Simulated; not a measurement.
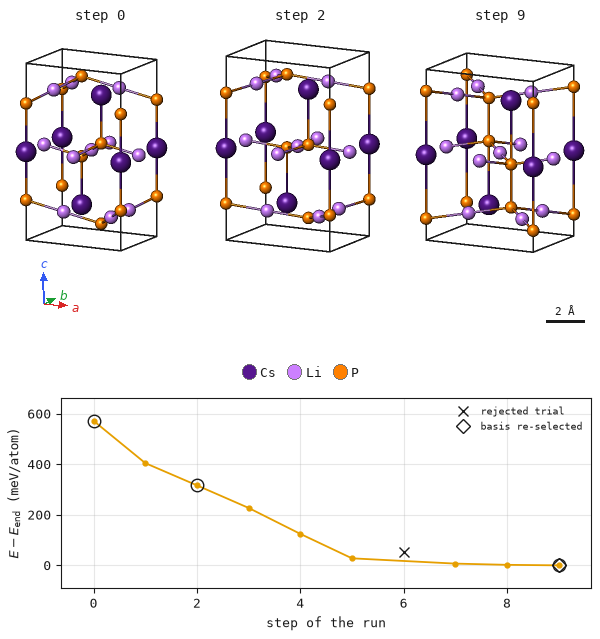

Frames of a relaxation of crystalline CsLi₃P₂ (a generated structure, set up in R-3m) (coarse preliminary run), marked on the history of the run. The picture is a ball-and-stick view of the conventional cell (3 times the calculation's cell), seen slightly off an axis. Lengths and directions refer to the drawn axes.

The calculation used DFT PBE, scalar-relativistic, plane waves, PAW. Settings: plane-wave cutoff 420 eV; k-point mesh 3 × 3 × 3; occupations gaussian; smearing width 0.1 eV; no spin polarisation; cell and atoms relaxed; force threshold 0.04 eV/Å; at most 70 steps.

What happens along the run?

After 7 accepted moves (9 points after the start) the energy has fallen by 572 meV per atom. The largest force component goes from 0.86 to 0.018 eV/Å. Pressure: 10.02 GPa at the start and 0.11 GPa at the end. The line search rejected the trial step at point 6 of the run, counted from 0. The SCF was repeated once at an unchanged geometry on a basis and grid sized afresh for the cell, which shifted the energy by 2.0 meV per atom at most. The largest moves relative to the cell, 0.91 Å, are those of P atoms. Li and Cs stay in place. The volume changes by +23.3 %, with a = b 7.149 → 8.081 Å (+13.0 %), c 9.414 → 9.086 Å (−3.5 %). Among the contacts that change: P–P 4.268 → 2.293 Å, Cs–P 2.573 → 3.397 Å, Cs–Li 3.575 → 4.040 Å, Li–P 2.140 → 2.362 Å. Among the angles between lasting bonds that change: Cs–P–Li 105.3° → 81.0°, Li–P–Li 113.3° → 117.6°. The space group stays R-3m (No. 166). Energy changes below include the shifts from bases selected anew. From step 0 to 2: P atoms move most (0.27 Å), volume +24.9 %, energy −255 meV per atom. From step 2 to 9: P atoms move most (0.66 Å), volume −1.3 %, energy −317 meV per atom.

```csv
step,"E − E(0), meV/atom","largest force component, eV/Å","pressure, GPa","volume, Å³/atom",note
0,0.00,0.8648,10.02,23.149,
1,-167.14,0.3385,4.26,26.615,
2,-255.29,0.7593,1.58,28.916,
3,-344.66,1.2548,-0.03,30.044,
4,-447.35,1.4992,-1.10,30.319,
5,-544.11,1.0038,-1.48,30.210,
6,-520.31,2.8464,0.83,29.156,rejected
7,-565.04,0.5941,-0.34,28.695,
8,-569.89,0.0173,0.00,28.547,
9,-571.94,0.0179,0.11,28.547,"same geometry, new basis"
```

The PBE cell relaxation behind this (6 atoms in its input) took 18 s on one thread of Arm Neoverse V1, with a peak memory of 0.38 GiB. Launch command: `dft run input.yaml --threads 1 --pin off --max-ram 2048MiB --backend cpu --events-out ev --progress --plain --runs-dir out`. The host was shared, and the program was a development build.
